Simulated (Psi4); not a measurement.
## CSe: single-point calculation (part 2 of 2)

CSe, SMILES [C][Se]; CCSD(T)/def2-SVPD, RHF (Psi4 1.11). The geometry comes from this level: GFN2-xTB.

Geometry of the input (Å):
```
C  0.0000  0.0000  0.0000
Se 0.0000  0.0000  1.6543
```

### Log, continued
```
 ------------------------------------------------------------------------------------

	total time  =          2 seconds =       0.03 minutes
 MINTS: Wrapper to libmints.

   Calculation information:
      Number of threads:                 1
      Number of atoms:                   2
      Number of AO shells:              23
      Number of SO shells:              23
      Number of primitives:             47
      Number of atomic orbitals:        67
      Number of basis functions:        61

      Number of irreps:                  1
      Integral cutoff                 1.00e-12
      Number of functions per irrep: [  61 ]

 OEINTS: Overlap, kinetic, potential, dipole, and quadrupole integrals
         stored in file 35.

      Computing two-electron integrals...done
      Computed 367398 non-zero two-electron integrals.
        Stored in file 33.

	Wfn Parameters:
	--------------------
	Wavefunction         = CCSD_T
	Number of irreps     = 1
	Number of MOs        = 61
	Number of active MOs = 51
	AO-Basis             = NONE
	Semicanonical        = false
	Reference            = RHF
	Print Level          = 1

	IRREP	# MOs	# FZDC	# DOCC	# SOCC	# VIRT	# FZVR
	-----	-----	------	------	------	------	------
	 A	   61	    10	    10	    0	    41	    0
	Transforming integrals...
	IWL integrals will be deleted.
	(OO|OO)...
	Presorting SO-basis two-electron integrals.
	Sorting File: SO Ints (nn|nn) nbuckets = 1
	Constructing frozen core operators
	Starting first half-transformation.
	Sorting half-transformed integrals.
	First half integral transformation complete.
	Starting second half-transformation.
	Two-electron integral transformation complete.
	(OO|OV)...
	Starting second half-transformation.
	Two-electron integral transformation complete.
	(OO|VV)...
	Starting second half-transformation.
	Two-electron integral transformation complete.
	(OV|OO)...
	Starting first half-transformation.
	Sorting half-transformed integrals.
	First half integral transformation complete.
	Starting second half-transformation.
	Two-electron integral transformation complete.
	(OV|OV)...
	Starting second half-transformation.
	Two-electron integral transformation complete.
	(OV|VV)...
	Starting second half-transformation.
	Two-electron integral transformation complete.
	(VV|OO)...
	Starting first half-transformation.
	Sorting half-transformed integrals.
	First half integral transformation complete.
	Starting second half-transformation.
	Two-electron integral transformation complete.
	(VV|OV)...
	Starting second half-transformation.
	Two-electron integral transformation complete.
	(VV|VV)...
	Starting second half-transformation.
	Two-electron integral transformation complete.
	Frozen core energy     =  -2343.39868596502765

	Size of irrep 0 of <ab|cd> integrals:      2.826 (MW) /     22.606 (MB)
	Total:                                     2.826 (MW) /     22.606 (MB)

	Size of irrep 0 of <ia|bc> integrals:      0.689 (MW) /      5.514 (MB)
	Total:                                     0.689 (MW) /      5.514 (MB)

	Size of irrep 0 of tijab amplitudes:       0.168 (MW) /      1.345 (MB)
	Total:                                     0.168 (MW) /      1.345 (MB)

	Nuclear Rep. energy          =     65.25706417170215
	SCF energy                   =  -2437.28522530812097
	One-electron energy          =   -285.53782437039683
	Two-electron energy          =    126.39422085560308
	Reference energy             =  -2437.28522530811915

	total time  =          1 seconds =       0.02 minutes
            **************************
            *                        *
            *        CCENERGY        *
            *                        *
            **************************

    Nuclear Rep. energy (wfn)     =   65.257064171702154
    SCF energy          (wfn)     = -2437.285225308120971
    Reference energy    (file100) = -2437.285225308119152

    Input parameters:
    -----------------
    Wave function   =     CCSD_T
    Reference wfn   =     RHF
    Brueckner       =     No
    Memory (Mbytes) =     1600.0
    Maxiter         =     50
    R_Convergence   =     1.0e-07
    E_Convergence   =     1.0e-06
    Restart         =     Yes
    DIIS            =     Yes
    AO Basis        =     NONE
    ABCD            =     NEW
    Cache Level     =     2
    Cache Type      =     LOW
    Print Level     =     1
    Num. of threads =     1
    # Amps to Print =     10
    Print MP2 Amps? =     No
    Analyze T2 Amps =     No
    Print Pair Ener =     No
    Local CC        =     No
    SCS-MP2         =     False
    SCSN-MP2        =     False
    SCS-CCSD        =     False

MP2 correlation energy -0.3616319845317822
                Solving CC Amplitude Equations
                ------------------------------
  Iter             Energy              RMS        T1Diag      D1Diag    New D1Diag    D2Diag
  ----     ---------------------    ---------   ----------  ----------  ----------   --------
     0        -0.361631984531782    0.000e+00    0.000000    0.000000    0.000000    0.170627
     1        -0.345853790040765    9.866e-02    0.017538    0.051801    0.051801    0.163384
     2        -0.360799101481358    4.363e-02    0.015908    0.044654    0.044654    0.177101
     3        -0.365561718362805    1.953e-02    0.020265    0.057203    0.057203    0.184647
     4        -0.365192904857654    5.407e-03    0.021322    0.059423    0.059423    0.187023
     5        -0.365360296849964    2.257e-03    0.021877    0.060806    0.060806    0.188070
     6        -0.365381125620344    5.521e-04    0.021992    0.061071    0.061071    0.188058
     7        -0.365367877276328    1.537e-04    0.022007    0.061108    0.061108    0.188011
     8        -0.365370074234285    4.964e-05    0.022013    0.061118    0.061118    0.188004
     9        -0.365370046744611    1.769e-05    0.022015    0.061122    0.061122    0.188001
    10        -0.365369142562819    5.972e-06    0.022015    0.061122    0.061122    0.188000
    11        -0.365369492768885    2.210e-06    0.022015    0.061121    0.061121    0.188000
    12        -0.365369363590648    8.784e-07    0.022015    0.061122    0.061122    0.187999
    13        -0.365369356026972    2.926e-07    0.022015    0.061121    0.061121    0.187999
    14        -0.365369369815898    8.104e-08    0.022015    0.061121    0.061121    0.187999

    Iterations converged.

    Largest TIA Amplitudes:
              9   1         0.0493762270
              8   0         0.0493762269
              7   6         0.0287058034
              9  11         0.0249510105
              8  10         0.0249510105
              8  23         0.0236949848
              9  24         0.0236949848
              7  17         0.0219659188
              7   2         0.0128693988
              6  17         0.0103393924

    Largest TIjAb Amplitudes:
      8   8   0   0        -0.0955462383
      9   9   1   1        -0.0955462383
      8   9   0   1        -0.0599559602
      9   8   1   0        -0.0599559602
      7   7   1   1        -0.0479064442
      7   7   0   0        -0.0479064442
      6   6   1   1        -0.0419641238
      6   6   0   0        -0.0419641238
      8   8   0  10        -0.0284466318
      8   8  10   0        -0.0284466318

    SCF energy       (wfn)                    = -2437.285225308120971
    Reference energy (file100)                = -2437.285225308119152

    Opposite-spin MP2 correlation energy      =   -0.253161707600844
    Same-spin MP2 correlation energy          =   -0.108470276930938
    Singles MP2 correlation energy            =   -0.000000000000000
    MP2 correlation energy                    =   -0.361631984531782
      * MP2 total energy                      = -2437.646857292651021

    Opposite-spin CCSD correlation energy     =   -0.270739466910419
    Same-spin CCSD correlation energy         =   -0.094629902905478
    Singles CCSD correlation energy           =    0.000000000000000
    CCSD correlation energy                   =   -0.365369369815898
      * CCSD total energy                     = -2437.650594677935260

            **************************
            *                        *
            *        CCTRIPLES       *
            *                        *
            **************************

    Wave function   =    CCSD_T
    Reference wfn   =      RHF

    Nuclear Rep. energy (wfn)                =   65.257064171702154
    SCF energy          (wfn)                = -2437.285225308120971
    Reference energy    (file100)            = -2437.285225308119152
    CCSD energy         (file100)            =   -0.365369369815898
    Total CCSD energy   (file100)            = -2437.650594677935260

    Number of ijk index combinations:              220
    Approx. words needed per explicit thread:          275684
    Number of threads for explicit ijk threading:    1

    MKL num_threads set to 1 for explicit threading.

    (T) energy                                =   -0.019073358421609
      * CCSD(T) total energy                  = -2437.669668036356597

  Variable Map:
  ----------------------------------------------------------------------------
  "(T) CORRECTION ENERGY"                 =>      -0.019073358422
  "CC D1 DIAGNOSTIC"                      =>       0.061121361953
  "CC D2 DIAGNOSTIC"                      =>       0.187999497214
  "CC NEW D1 DIAGNOSTIC"                  =>       0.061121361953
  "CC T1 DIAGNOSTIC"                      =>       0.022015074197
  "CCSD CORRELATION ENERGY"               =>      -0.365369369816
  "CCSD DOUBLES ENERGY"                   =>      -0.365369369816
  "CCSD ITERATIONS"                       =>      14.000000000000
  "CCSD OPPOSITE-SPIN CORRELATION ENERGY" =>      -0.270739466910
  "CCSD SAME-SPIN CORRELATION ENERGY"     =>      -0.094629902905
  "CCSD SINGLES ENERGY"                   =>       0.000000000000
  "CCSD TOTAL ENERGY"                     =>   -2437.650594677935
  "CCSD(T) CORRELATION ENERGY"            =>      -0.384442728238
  "CCSD(T) TOTAL ENERGY"                  =>   -2437.669668036357
  "CURRENT CORRELATION ENERGY"            =>      -0.384442728238
  "CURRENT ENERGY"                        =>   -2437.669668036357
  "CURRENT REFERENCE ENERGY"              =>   -2437.285225308121
  "DD SOLVATION ENERGY"                   =>       0.000000000000
  "HF KINETIC ENERGY"                     =>    2437.112214355034
  "HF POTENTIAL ENERGY"                   =>   -4874.397439663155
  "HF TOTAL ENERGY"                       =>   -2437.285225308121
  "HF VIRIAL RATIO"                       =>       2.000070990146
  "MP2 CORRELATION ENERGY"                =>      -0.361631984532
  "MP2 DOUBLES ENERGY"                    =>      -0.361631984532
  "MP2 OPPOSITE-SPIN CORRELATION ENERGY"  =>      -0.253161707601
  "MP2 SAME-SPIN CORRELATION ENERGY"      =>      -0.108470276931
  "MP2 SINGLES ENERGY"                    =>      -0.000000000000
  "MP2 TOTAL ENERGY"                      =>   -2437.646857292651
  "NUCLEAR REPULSION ENERGY"              =>      65.257064171702
  "ONE-ELECTRON ENERGY"                   =>   -3522.962741592870
  "PCM POLARIZATION ENERGY"               =>       0.000000000000
  "PE ENERGY"                             =>       0.000000000000
  "SCF ITERATION ENERGY"                  =>   -2437.285225308121
  "SCF ITERATIONS"                        =>       8.000000000000
  "SCF TOTAL ENERGY"                      =>   -2437.285225308121
  "TWO-ELECTRON ENERGY"                   =>    1020.420452113048

  Array Variable Map:
  ----------------------------------------------------------------------------
  "CURRENT DIPOLE"                        =>      -0.000000000001 ... 0.765428413530 1 by 3
  "SCF DIPOLE"                            =>      -0.000000000001 ... 0.765428413530 1 by 3
  "SCF TOTAL ENERGIES"                    =>   -2437.281986627304 ... -2437.285225308121 1 by 9

    Psi4 run time: 0:00:09.70
```

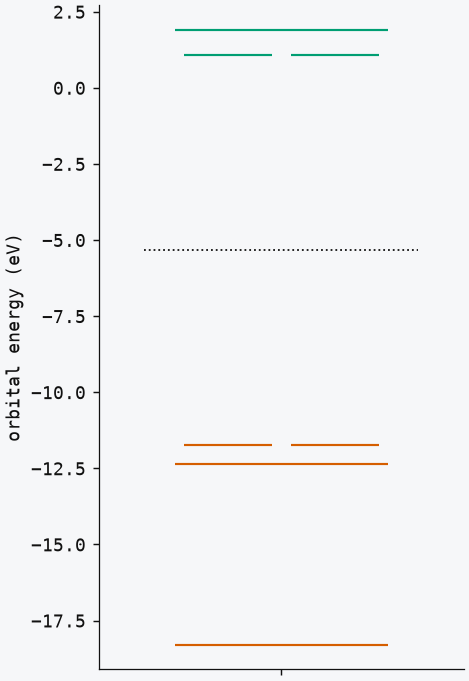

Fig. 1: Orbital energies near the frontier (SCF reference); the dotted line parts filled from empty levels, and levels within 0.02 eV of each other stand side by side. Highest filled −11.74 eV, lowest empty 1.07 eV, 12.81 eV apart.

### Summary

| quantity | value |
| --- | --- |
| outcome | converged |
| total energy | −2437.669668 hartree |
| SCF energy | −2437.285225 hartree |
| MP2 energy | −2437.646857 hartree |
| CCSD energy | −2437.650595 hartree |
| correlation energy | −0.384443 hartree |
| (T) correction | −0.019073 hartree |
| basis functions | 61 |
| T1 diagnostic | 0.022 |
| HOMO of the SCF reference | −11.74 eV |
| LUMO of the SCF reference | 1.07 eV |
| hardware | 1 thread of Intel Xeon @ 2.50GHz (Skylake/Cascade Lake), 12 GiB of memory available, shared host |
| wall time | 11 s |
| peak memory | 0.28 GiB |

### Remarks

Also noted for this run: large T1.
